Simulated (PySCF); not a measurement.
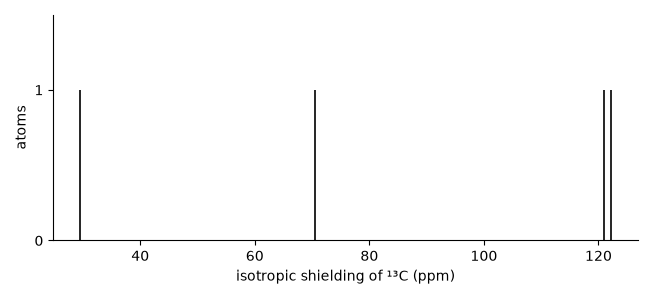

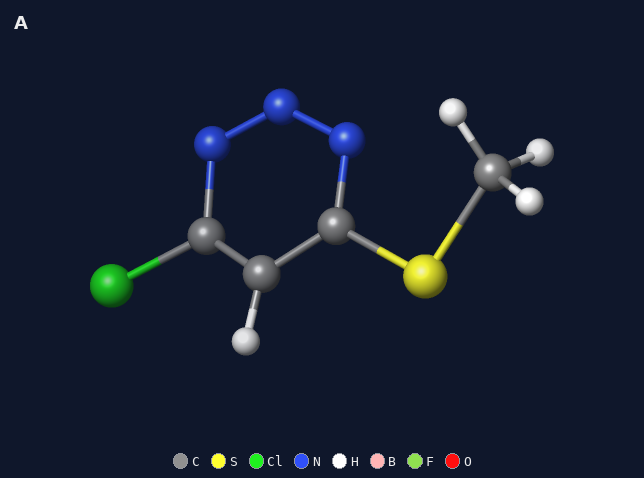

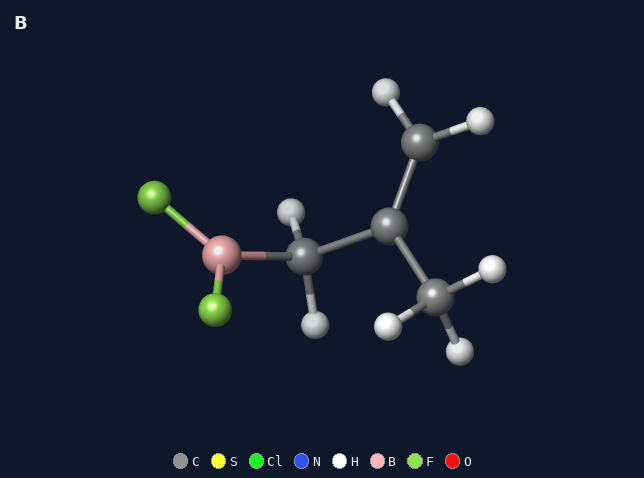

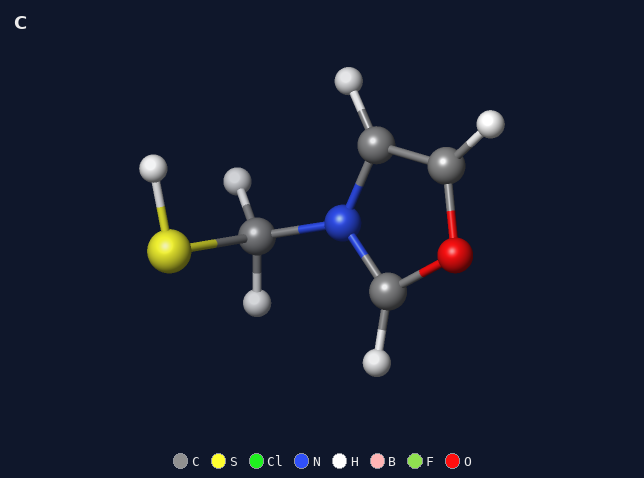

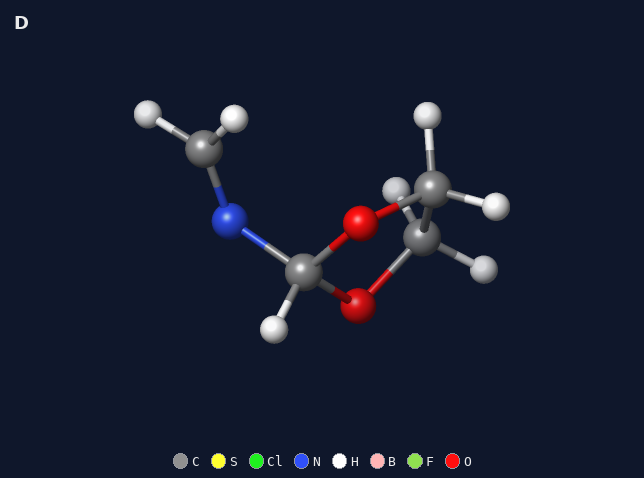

The sticks are computed shieldings of one of the molecules, for one fixed geometry (GFN2-xTB) with near-equal lines merged to their mean. Low shielding means a high chemical shift. Method: GIAO PBE0/pcSseg-1 NMR shielding, non-relativistic, gas phase (PySCF 2.14.0).

### Which molecule gives this pattern?

D, `C=NC1OCCO1`. Its 4 C atoms give lines at 29.4, 70.5, 120.9, 122.2 ppm.

The geometry is semi-empirical. Around B such bond lengths and angles can be off by a tenth of an ångström or more and by several degrees, and values that hang on the shape move with them.

Time and hardware: 4 timed runs behind this (PBE0/pcSseg-1 NMR shielding; inputs of 13 to 14 atoms) took 28 to 89 s of wall time each, on one thread of Arm Neoverse N1 or Intel Xeon at 2.5 GHz. The hosts were shared with other jobs.
